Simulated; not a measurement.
# Pair distribution of amorphous Ge₂Se₃

Amorphous Ge₂Se₃ at 4.82 g/cm³. 80 atoms were held at 1500 K for 1.05 ps with the machine-learned potential MACE-MP-0b2 and cooled to 300 K within 4 ps, a quench that leaves the atoms little time to order. After that cell and atoms were relaxed with PBE+D3(BJ), which took the density from 4.55 to 4.82 g/cm³. g(r) compares the number of pairs at each distance with that of a uniform spread of atoms, here smoothed by 0.07 Å.

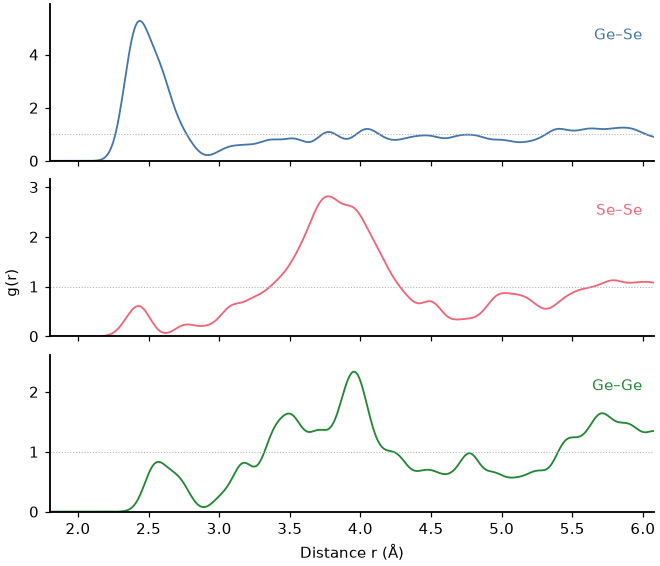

g(r) of Ge–Se peaks at 2.5 Å. Counted to 2.9 Å, a Ge atom has 3.2 Se neighbours on average. The curves end at 6.1 Å, half the width of the periodic box.

Values given without a source come from calculations.

Measured cost: 18 min on 4 threads of Intel Xeon Platinum 8581C at 2.10GHz (Emerald Rapids), shared host (cell relaxation, PBE+D3(BJ), Ge2Se3, 80 atoms, k-mesh 1×1×1, cutoff 420 eV).
